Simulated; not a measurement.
Run report: CH7GaOSi, molecular dynamics (part 1 of 5)

CH7GaOSi, computed with RKS PBE0-D4/def2-SVP.

It belongs to a series of runs on one base structure; here: dynamics from the highest image of the converged band. Figures and captions count atoms from 1; the log counts them from 0 in places.

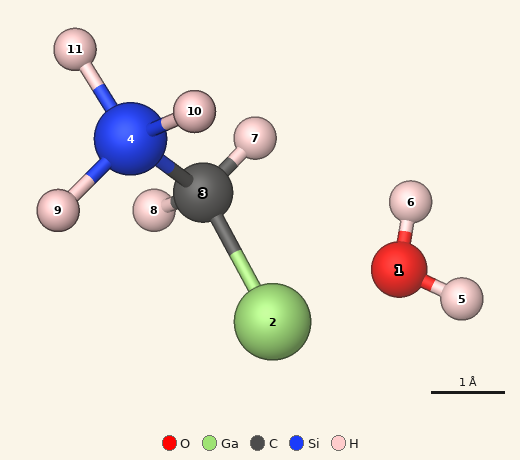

The structure as given in the input (ball-and-stick view, seen at a tilt; atoms are numbered from 1 in the order of the input). Sticks mark near contacts.

**Input**
```yaml
crystal:
  periodic: [false, false, false]
  atoms:
    - { symbol: O, position_ang: [-0.570449, 2.421064, 1.158289] }
    - { symbol: Ga, position_ang: [-0.6106, 1.408989, -0.979586] }
    - { symbol: C, position_ang: [-0.385904, -0.408179, 0.014659] }
    - { symbol: Si, position_ang: [0.639234, -1.670393, -0.895994] }
    - { symbol: H, position_ang: [-0.351523, 3.359297, 1.197858] }
    - { symbol: H, position_ang: [-0.14002, 2.004984, 1.915503] }
    - { symbol: H, position_ang: [0.03192, -0.261853, 1.028139] }
    - { symbol: H, position_ang: [-1.411405, -0.806724, 0.143837] }
    - { symbol: H, position_ang: [0.089737, -1.907906, -2.271783] }
    - { symbol: H, position_ang: [2.050038, -1.185469, -1.065867] }
    - { symbol: H, position_ang: [0.724371, -3.01081, -0.224454] }
basis:
  gaussian: { orbitals: def2-SVP }
hamiltonian:
  xc: pbe0
  dispersion: d4
md:
  timestep: 0.5
  n_steps: 200
  ensemble: nve
  temperature: 100.0
  initial_velocities: maxwell_boltzmann
  seed: 8163
```

Hardware: 2 threads of Intel Xeon (Sapphire Rapids), 16 GiB of memory available, shared host.

Launched with:
```bash
dft run input.yaml --threads 2 --pin off --max-ram 3072MiB --backend cpu --events-out ev --progress --plain --runs-dir out
```

**Log**
```
Engine: dft, x86_64-unknown-linux-gnu
Functional definition: PBE0
  parameter a = 0.25
  parameter kappa = 0.804
  parameter beta = 0.06672455060314922
  exchange = (1 - a)*pbe_x(kappa = kappa, mu = beta*pi^2/3) + a*exact_x
  correlation = pbe_c(beta = beta)
1195 factors; integrals over basis functions are off by at most 4.6e-4 eV
mean field evaluation 1: about -63419.4151 eV, gradient 6.3e1 eV
mean field evaluation 2: about -63409.0725 eV, gradient 8.8e1 eV
mean field evaluation 4: about -63428.0262 eV, gradient 1.1e0 eV
mean field evaluation 8: about -63428.0395 eV, gradient 2.8e-2 eV
mean field -63428.03950971 eV, -2330.9374589125 hartree, gradient 8.5e-5 eV, S^2 0.000000; 0 other end points of the search recorded, 0 dependent functions left out
the calculation of the forces begins
reference -63428.03954041 eV, -2330.9374600408 hartree; 33, 33 occupied and 80, 80 virtual orbitals, 1195 factors
md step     0: t =     0.00 fs  T =   100.0 K  F+E_penalty+E_count = -63428.24156930 eV  E_kin = 0.116334 eV  conserved = -63428.12523530 eV  (25 SCF iters)
these checks for a lower state are left out or cut short: starts, cluster_reference, orbital_swaps, neighbouring_geometries, increment
1195 factors; integrals over basis functions are off by at most 5.0e-4 eV
mean field evaluation 16: about -63428.0256 eV, gradient 7.4e-1 eV
mean field -63428.03610291 eV, -2330.9373337150 hartree, gradient 4.6e-5 eV, S^2 0.000000; 0 other end points of the search recorded, 0 dependent functions left out
the calculation of the forces begins
reference -63428.03613365 eV, -2330.9373348447 hartree; 33, 33 occupied and 80, 80 virtual orbitals, 1195 factors
md step     1: t =     0.50 fs  T =    97.0 K  F+E_penalty+E_count = -63428.23800540 eV  E_kin = 0.112842 eV  conserved = -63428.12516369 eV  (26 SCF iters)
[... from here on the SCF iterations and repeated set-up lines of each step are left out, up to the last step ...]
md step     2: t =     1.00 fs  T =    88.9 K  F+E_penalty+E_count = -63428.22838932 eV  E_kin = 0.103390 eV  conserved = -63428.12499900 eV  (27 SCF iters)
md step     3: t =     1.50 fs  T =    77.8 K  F+E_penalty+E_count = -63428.21526585 eV  E_kin = 0.090463 eV  conserved = -63428.12480242 eV  (27 SCF iters)
md step     4: t =     2.00 fs  T =    66.2 K  F+E_penalty+E_count = -63428.20169974 eV  E_kin = 0.077062 eV  conserved = -63428.12463750 eV  (23 SCF iters)
md step     5: t =     2.50 fs  T =    56.5 K  F+E_penalty+E_count = -63428.19027982 eV  E_kin = 0.065731 eV  conserved = -63428.12454835 eV  (24 SCF iters)
md step     6: t =     3.00 fs  T =    49.7 K  F+E_penalty+E_count = -63428.18241787 eV  E_kin = 0.057870 eV  conserved = -63428.12454805 eV  (24 SCF iters)
md step     7: t =     3.50 fs  T =    46.0 K  F+E_penalty+E_count = -63428.17814681 eV  E_kin = 0.053532 eV  conserved = -63428.12461464 eV  (24 SCF iters)
md step     8: t =     4.00 fs  T =    44.5 K  F+E_penalty+E_count = -63428.17645985 eV  E_kin = 0.051758 eV  conserved = -63428.12470187 eV  (24 SCF iters)
md step     9: t =     4.50 fs  T =    44.1 K  F+E_penalty+E_count = -63428.17602946 eV  E_kin = 0.051270 eV  conserved = -63428.12475927 eV  (24 SCF iters)
md step    10: t =     5.00 fs  T =    44.0 K  F+E_penalty+E_count = -63428.17598286 eV  E_kin = 0.051225 eV  conserved = -63428.12475761 eV  (24 SCF iters)
md step    11: t =     5.50 fs  T =    44.4 K  F+E_penalty+E_count = -63428.17634305 eV  E_kin = 0.051636 eV  conserved = -63428.12470675 eV  (24 SCF iters)
md step    12: t =     6.00 fs  T =    45.7 K  F+E_penalty+E_count = -63428.17787008 eV  E_kin = 0.053218 eV  conserved = -63428.12465256 eV  (24 SCF iters)
md step    13: t =     6.50 fs  T =    48.8 K  F+E_penalty+E_count = -63428.18136404 eV  E_kin = 0.056716 eV  conserved = -63428.12464853 eV  (24 SCF iters)
md step    14: t =     7.00 fs  T =    53.4 K  F+E_penalty+E_count = -63428.18686633 eV  E_kin = 0.062149 eV  conserved = -63428.12471688 eV  (24 SCF iters)
md step    15: t =     7.50 fs  T =    58.9 K  F+E_penalty+E_count = -63428.19332406 eV  E_kin = 0.068491 eV  conserved = -63428.12483279 eV  (24 SCF iters)
md step    16: t =     8.00 fs  T =    63.6 K  F+E_penalty+E_count = -63428.19896827 eV  E_kin = 0.074028 eV  conserved = -63428.12494016 eV  (24 SCF iters)
md step    17: t =     8.50 fs  T =    66.3 K  F+E_penalty+E_count = -63428.20215684 eV  E_kin = 0.077166 eV  conserved = -63428.12499101 eV  (27 SCF iters)
md step    18: t =     9.00 fs  T =    66.3 K  F+E_penalty+E_count = -63428.20212503 eV  E_kin = 0.077157 eV  conserved = -63428.12496765 eV  (27 SCF iters)
md step    19: t =     9.50 fs  T =    63.9 K  F+E_penalty+E_count = -63428.19925066 eV  E_kin = 0.074361 eV  conserved = -63428.12488925 eV  (27 SCF iters)
md step    20: t =    10.00 fs  T =    60.2 K  F+E_penalty+E_count = -63428.19477171 eV  E_kin = 0.069978 eV  conserved = -63428.12479349 eV  (26 SCF iters)
md step    21: t =    10.50 fs  T =    56.3 K  F+E_penalty+E_count = -63428.19020290 eV  E_kin = 0.065485 eV  conserved = -63428.12471754 eV  (24 SCF iters)
md step    22: t =    11.00 fs  T =    53.4 K  F+E_penalty+E_count = -63428.18675464 eV  E_kin = 0.062071 eV  conserved = -63428.12468335 eV  (24 SCF iters)
md step    23: t =    11.50 fs  T =    51.8 K  F+E_penalty+E_count = -63428.18498018 eV  E_kin = 0.060287 eV  conserved = -63428.12469344 eV  (24 SCF iters)
md step    24: t =    12.00 fs  T =    51.6 K  F+E_penalty+E_count = -63428.18473520 eV  E_kin = 0.060003 eV  conserved = -63428.12473245 eV  (24 SCF iters)
md step    25: t =    12.50 fs  T =    52.1 K  F+E_penalty+E_count = -63428.18542193 eV  E_kin = 0.060648 eV  conserved = -63428.12477424 eV  (24 SCF iters)
md step    26: t =    13.00 fs  T =    53.0 K  F+E_penalty+E_count = -63428.18640034 eV  E_kin = 0.061607 eV  conserved = -63428.12479336 eV  (24 SCF iters)
md step    27: t =    13.50 fs  T =    53.8 K  F+E_penalty+E_count = -63428.18737974 eV  E_kin = 0.062601 eV  conserved = -63428.12477921 eV  (24 SCF iters)
md step    28: t =    14.00 fs  T =    54.9 K  F+E_penalty+E_count = -63428.18856887 eV  E_kin = 0.063822 eV  conserved = -63428.12474675 eV  (23 SCF iters)
md step    29: t =    14.50 fs  T =    56.5 K  F+E_penalty+E_count = -63428.19043198 eV  E_kin = 0.065700 eV  conserved = -63428.12473169 eV  (23 SCF iters)
md step    30: t =    15.00 fs  T =    58.8 K  F+E_penalty+E_count = -63428.19313766 eV  E_kin = 0.068370 eV  conserved = -63428.12476741 eV  (24 SCF iters)
md step    31: t =    15.50 fs  T =    61.2 K  F+E_penalty+E_count = -63428.19607682 eV  E_kin = 0.071225 eV  conserved = -63428.12485174 eV  (24 SCF iters)
md step    32: t =    16.00 fs  T =    62.7 K  F+E_penalty+E_count = -63428.19790833 eV  E_kin = 0.072967 eV  conserved = -63428.12494095 eV  (23 SCF iters)
md step    33: t =    16.50 fs  T =    62.1 K  F+E_penalty+E_count = -63428.19722924 eV  E_kin = 0.072254 eV  conserved = -63428.12497566 eV  (24 SCF iters)
md step    34: t =    17.00 fs  T =    58.9 K  F+E_penalty+E_count = -63428.19346902 eV  E_kin = 0.068545 eV  conserved = -63428.12492355 eV  (24 SCF iters)
md step    35: t =    17.50 fs  T =    53.8 K  F+E_penalty+E_count = -63428.18739670 eV  E_kin = 0.062599 eV  conserved = -63428.12479812 eV  (24 SCF iters)
md step    36: t =    18.00 fs  T =    48.4 K  F+E_penalty+E_count = -63428.18092741 eV  E_kin = 0.056278 eV  conserved = -63428.12464935 eV  (24 SCF iters)
md step    37: t =    18.50 fs  T =    44.6 K  F+E_penalty+E_count = -63428.17636553 eV  E_kin = 0.051831 eV  conserved = -63428.12453467 eV  (24 SCF iters)
md step    38: t =    19.00 fs  T =    43.8 K  F+E_penalty+E_count = -63428.17550614 eV  E_kin = 0.051011 eV  conserved = -63428.12449505 eV  (24 SCF iters)
md step    39: t =    19.50 fs  T =    46.8 K  F+E_penalty+E_count = -63428.17898237 eV  E_kin = 0.054440 eV  conserved = -63428.12454259 eV  (24 SCF iters)
md step    40: t =    20.00 fs  T =    52.8 K  F+E_penalty+E_count = -63428.18606009 eV  E_kin = 0.061399 eV  conserved = -63428.12466133 eV  (24 SCF iters)
md step    41: t =    20.50 fs  T =    60.2 K  F+E_penalty+E_count = -63428.19488459 eV  E_kin = 0.070070 eV  conserved = -63428.12481430 eV  (23 SCF iters)
md step    42: t =    21.00 fs  T =    67.1 K  F+E_penalty+E_count = -63428.20306856 eV  E_kin = 0.078115 eV  conserved = -63428.12495379 eV  (27 SCF iters)
md step    43: t =    21.50 fs  T =    71.7 K  F+E_penalty+E_count = -63428.20844638 eV  E_kin = 0.083410 eV  conserved = -63428.12503652 eV  (27 SCF iters)
md step    44: t =    22.00 fs  T =    72.8 K  F+E_penalty+E_count = -63428.20975617 eV  E_kin = 0.084717 eV  conserved = -63428.12503904 eV  (27 SCF iters)
md step    45: t =    22.50 fs  T =    70.5 K  F+E_penalty+E_count = -63428.20698889 eV  E_kin = 0.082017 eV  conserved = -63428.12497183 eV  (27 SCF iters)
md step    46: t =    23.00 fs  T =    65.6 K  F+E_penalty+E_count = -63428.20121539 eV  E_kin = 0.076340 eV  conserved = -63428.12487527 eV  (24 SCF iters)
md step    47: t =    23.50 fs  T =    59.5 K  F+E_penalty+E_count = -63428.19396027 eV  E_kin = 0.069162 eV  conserved = -63428.12479816 eV  (24 SCF iters)
md step    48: t =    24.00 fs  T =    53.0 K  F+E_penalty+E_count = -63428.18647310 eV  E_kin = 0.061710 eV  conserved = -63428.12476348 eV  (24 SCF iters)
md step    49: t =    24.50 fs  T =    46.9 K  F+E_penalty+E_count = -63428.17935634 eV  E_kin = 0.054596 eV  conserved = -63428.12476013 eV  (24 SCF iters)
md step    50: t =    25.00 fs  T =    41.2 K  F+E_penalty+E_count = -63428.17272380 eV  E_kin = 0.047968 eV  conserved = -63428.12475596 eV  (24 SCF iters)
md step    51: t =    25.50 fs  T =    36.1 K  F+E_penalty+E_count = -63428.16668195 eV  E_kin = 0.041957 eV  conserved = -63428.12472491 eV  (23 SCF iters)
md step    52: t =    26.00 fs  T =    31.9 K  F+E_penalty+E_count = -63428.16172217 eV  E_kin = 0.037056 eV  conserved = -63428.12466631 eV  (24 SCF iters)
md step    53: t =    26.50 fs  T =    29.3 K  F+E_penalty+E_count = -63428.15874087 eV  E_kin = 0.034138 eV  conserved = -63428.12460268 eV  (24 SCF iters)
md step    54: t =    27.00 fs  T =    29.3 K  F+E_penalty+E_count = -63428.15870441 eV  E_kin = 0.034140 eV  conserved = -63428.12456445 eV  (24 SCF iters)
md step    55: t =    27.50 fs  T =    32.3 K  F+E_penalty+E_count = -63428.16218443 eV  E_kin = 0.037611 eV  conserved = -63428.12457369 eV  (24 SCF iters)
md step    56: t =    28.00 fs  T =    38.1 K  F+E_penalty+E_count = -63428.16901544 eV  E_kin = 0.044381 eV  conserved = -63428.12463458 eV  (24 SCF iters)
md step    57: t =    28.50 fs  T =    46.0 K  F+E_penalty+E_count = -63428.17822491 eV  E_kin = 0.053492 eV  conserved = -63428.12473318 eV  (24 SCF iters)
md step    58: t =    29.00 fs  T =    54.5 K  F+E_penalty+E_count = -63428.18825185 eV  E_kin = 0.063410 eV  conserved = -63428.12484216 eV  (24 SCF iters)
md step    59: t =    29.50 fs  T =    62.3 K  F+E_penalty+E_count = -63428.19737795 eV  E_kin = 0.072449 eV  conserved = -63428.12492888 eV  (24 SCF iters)
md step    60: t =    30.00 fs  T =    68.1 K  F+E_penalty+E_count = -63428.20423550 eV  E_kin = 0.079269 eV  conserved = -63428.12496672 eV  (23 SCF iters)
md step    61: t =    30.50 fs  T =    71.6 K  F+E_penalty+E_count = -63428.20821125 eV  E_kin = 0.083262 eV  conserved = -63428.12494930 eV  (24 SCF iters)
md step    62: t =    31.00 fs  T =    72.8 K  F+E_penalty+E_count = -63428.20954496 eV  E_kin = 0.084649 eV  conserved = -63428.12489603 eV  (24 SCF iters)
md step    63: t =    31.50 fs  T =    72.4 K  F+E_penalty+E_count = -63428.20902294 eV  E_kin = 0.084178 eV  conserved = -63428.12484505 eV  (24 SCF iters)
md step    64: t =    32.00 fs  T =    71.0 K  F+E_penalty+E_count = -63428.20739055 eV  E_kin = 0.082560 eV  conserved = -63428.12483025 eV  (24 SCF iters)
md step    65: t =    32.50 fs  T =    68.8 K  F+E_penalty+E_count = -63428.20485614 eV  E_kin = 0.080003 eV  conserved = -63428.12485271 eV  (26 SCF iters)
md step    66: t =    33.00 fs  T =    65.5 K  F+E_penalty+E_count = -63428.20108542 eV  E_kin = 0.076209 eV  conserved = -63428.12487635 eV  (24 SCF iters)
md step    67: t =    33.50 fs  T =    60.9 K  F+E_penalty+E_count = -63428.19574130 eV  E_kin = 0.070886 eV  conserved = -63428.12485532 eV  (24 SCF iters)
md step    68: t =    34.00 fs  T =    55.4 K  F+E_penalty+E_count = -63428.18917223 eV  E_kin = 0.064402 eV  conserved = -63428.12476989 eV  (24 SCF iters)
md step    69: t =    34.50 fs  T =    49.9 K  F+E_penalty+E_count = -63428.18270296 eV  E_kin = 0.058058 eV  conserved = -63428.12464462 eV  (24 SCF iters)
md step    70: t =    35.00 fs  T =    46.2 K  F+E_penalty+E_count = -63428.17825997 eV  E_kin = 0.053725 eV  conserved = -63428.12453498 eV  (24 SCF iters)
md step    71: t =    35.50 fs  T =    45.6 K  F+E_penalty+E_count = -63428.17753069 eV  E_kin = 0.053037 eV  conserved = -63428.12449400 eV  (23 SCF iters)
md step    72: t =    36.00 fs  T =    48.7 K  F+E_penalty+E_count = -63428.18114641 eV  E_kin = 0.056602 eV  conserved = -63428.12454474 eV  (24 SCF iters)
md step    73: t =    36.50 fs  T =    54.7 K  F+E_penalty+E_count = -63428.18831904 eV  E_kin = 0.063647 eV  conserved = -63428.12467159 eV  (24 SCF iters)
md step    74: t =    37.00 fs  T =    62.1 K  F+E_penalty+E_count = -63428.19707599 eV  E_kin = 0.072246 eV  conserved = -63428.12482997 eV  (24 SCF iters)
md step    75: t =    37.50 fs  T =    68.8 K  F+E_penalty+E_count = -63428.20494662 eV  E_kin = 0.079980 eV  conserved = -63428.12496657 eV  (24 SCF iters)
md step    76: t =    38.00 fs  T =    72.9 K  F+E_penalty+E_count = -63428.20980047 eV  E_kin = 0.084763 eV  conserved = -63428.12503749 eV  (24 SCF iters)
md step    77: t =    38.50 fs  T =    73.5 K  F+E_penalty+E_count = -63428.21054070 eV  E_kin = 0.085518 eV  conserved = -63428.12502224 eV  (24 SCF iters)
md step    78: t =    39.00 fs  T =    70.9 K  F+E_penalty+E_count = -63428.20742220 eV  E_kin = 0.082490 eV  conserved = -63428.12493205 eV  (24 SCF iters)
md step    79: t =    39.50 fs  T =    66.2 K  F+E_penalty+E_count = -63428.20186731 eV  E_kin = 0.077060 eV  conserved = -63428.12480772 eV  (24 SCF iters)
md step    80: t =    40.00 fs  T =    61.1 K  F+E_penalty+E_count = -63428.19582501 eV  E_kin = 0.071122 eV  conserved = -63428.12470280 eV  (24 SCF iters)
md step    81: t =    40.50 fs  T =    57.0 K  F+E_penalty+E_count = -63428.19094963 eV  E_kin = 0.066295 eV  conserved = -63428.12465495 eV  (24 SCF iters)
md step    82: t =    41.00 fs  T =    54.5 K  F+E_penalty+E_count = -63428.18802227 eV  E_kin = 0.063356 eV  conserved = -63428.12466659 eV  (24 SCF iters)
md step    83: t =    41.50 fs  T =    53.5 K  F+E_penalty+E_count = -63428.18690770 eV  E_kin = 0.062198 eV  conserved = -63428.12470921 eV  (24 SCF iters)
md step    84: t =    42.00 fs  T =    53.5 K  F+E_penalty+E_count = -63428.18697889 eV  E_kin = 0.062230 eV  conserved = -63428.12474856 eV  (24 SCF iters)
md step    85: t =    42.50 fs  T =    54.0 K  F+E_penalty+E_count = -63428.18763646 eV  E_kin = 0.062867 eV  conserved = -63428.12476899 eV  (24 SCF iters)
md step    86: t =    43.00 fs  T =    54.8 K  F+E_penalty+E_count = -63428.18856239 eV  E_kin = 0.063786 eV  conserved = -63428.12477664 eV  (24 SCF iters)
md step    87: t =    43.50 fs  T =    55.7 K  F+E_penalty+E_count = -63428.18963738 eV  E_kin = 0.064851 eV  conserved = -63428.12478685 eV  (25 SCF iters)
md step    88: t =    44.00 fs  T =    56.7 K  F+E_penalty+E_count = -63428.19071369 eV  E_kin = 0.065906 eV  conserved = -63428.12480725 eV  (24 SCF iters)
md step    89: t =    44.50 fs  T =    57.3 K  F+E_penalty+E_count = -63428.19148812 eV  E_kin = 0.066655 eV  conserved = -63428.12483310 eV  (24 SCF iters)
md step    90: t =    45.00 fs  T =    57.3 K  F+E_penalty+E_count = -63428.19156088 eV  E_kin = 0.066708 eV  conserved = -63428.12485254 eV  (24 SCF iters)
md step    91: t =    45.50 fs  T =    56.5 K  F+E_penalty+E_count = -63428.19060345 eV  E_kin = 0.065746 eV  conserved = -63428.12485780 eV  (23 SCF iters)
md step    92: t =    46.00 fs  T =    54.7 K  F+E_penalty+E_count = -63428.18850097 eV  E_kin = 0.063656 eV  conserved = -63428.12484540 eV  (24 SCF iters)
md step    93: t =    46.50 fs  T =    52.1 K  F+E_penalty+E_count = -63428.18542646 eV  E_kin = 0.060613 eV  conserved = -63428.12481366 eV  (24 SCF iters)
md step    94: t =    47.00 fs  T =    49.1 K  F+E_penalty+E_count = -63428.18186770 eV  E_kin = 0.057104 eV  conserved = -63428.12476376 eV  (24 SCF iters)
md step    95: t =    47.50 fs  T =    46.3 K  F+E_penalty+E_count = -63428.17860597 eV  E_kin = 0.053903 eV  conserved = -63428.12470324 eV  (24 SCF iters)
md step    96: t =    48.00 fs  T =    44.6 K  F+E_penalty+E_count = -63428.17658601 eV  E_kin = 0.051936 eV  conserved = -63428.12464964 eV  (24 SCF iters)
md step    97: t =    48.50 fs  T =    44.7 K  F+E_penalty+E_count = -63428.17662392 eV  E_kin = 0.051996 eV  conserved = -63428.12462791 eV  (24 SCF iters)
md step    98: t =    49.00 fs  T =    46.7 K  F+E_penalty+E_count = -63428.17903120 eV  E_kin = 0.054379 eV  conserved = -63428.12465244 eV  (24 SCF iters)
md step    99: t =    49.50 fs  T =    50.5 K  F+E_penalty+E_count = -63428.18340541 eV  E_kin = 0.058693 eV  conserved = -63428.12471277 eV  (24 SCF iters)
md step   100: t =    50.00 fs  T =    55.0 K  F+E_penalty+E_count = -63428.18879818 eV  E_kin = 0.064022 eV  conserved = -63428.12477617 eV  (24 SCF iters)
md step   101: t =    50.50 fs  T =    59.7 K  F+E_penalty+E_count = -63428.19421353 eV  E_kin = 0.069404 eV  conserved = -63428.12480936 eV  (24 SCF iters)
md step   102: t =    51.00 fs  T =    63.9 K  F+E_penalty+E_count = -63428.19911022 eV  E_kin = 0.074307 eV  conserved = -63428.12480273 eV  (24 SCF iters)
md step   103: t =    51.50 fs  T =    67.7 K  F+E_penalty+E_count = -63428.20355143 eV  E_kin = 0.078775 eV  conserved = -63428.12477657 eV  (23 SCF iters)
md step   104: t =    52.00 fs  T =    71.5 K  F+E_penalty+E_count = -63428.20790239 eV  E_kin = 0.083136 eV  conserved = -63428.12476662 eV  (24 SCF iters)
md step   105: t =    52.50 fs  T =    75.2 K  F+E_penalty+E_count = -63428.21229350 eV  E_kin = 0.087494 eV  conserved = -63428.12479938 eV  (23 SCF iters)
md step   106: t =    53.00 fs  T =    78.5 K  F+E_penalty+E_count = -63428.21621278 eV  E_kin = 0.091336 eV  conserved = -63428.12487643 eV  (24 SCF iters)
md step   107: t =    53.50 fs  T =    80.4 K  F+E_penalty+E_count = -63428.21847995 eV  E_kin = 0.093507 eV  conserved = -63428.12497247 eV  (27 SCF iters)
md step   108: t =    54.00 fs  T =    79.6 K  F+E_penalty+E_count = -63428.21763085 eV  E_kin = 0.092582 eV  conserved = -63428.12504914 eV  (26 SCF iters)
md step   109: t =    54.50 fs  T =    75.2 K  F+E_penalty+E_count = -63428.21253320 eV  E_kin = 0.087468 eV  conserved = -63428.12506524 eV  (27 SCF iters)
md step   110: t =    55.00 fs  T =    67.1 K  F+E_penalty+E_count = -63428.20300783 eV  E_kin = 0.078011 eV  conserved = -63428.12499716 eV  (27 SCF iters)
md step   111: t =    55.50 fs  T =    56.2 K  F+E_penalty+E_count = -63428.19019567 eV  E_kin = 0.065348 eV  conserved = -63428.12484812 eV  (24 SCF iters)
```

Time and hardware: the PBE0-D4/def2-SVP dynamics run behind this (11 atoms in its input) took 8 min of wall time on 2 threads of Intel Xeon Platinum 8488C (Sapphire Rapids). The machine was shared, and the program was a development build.
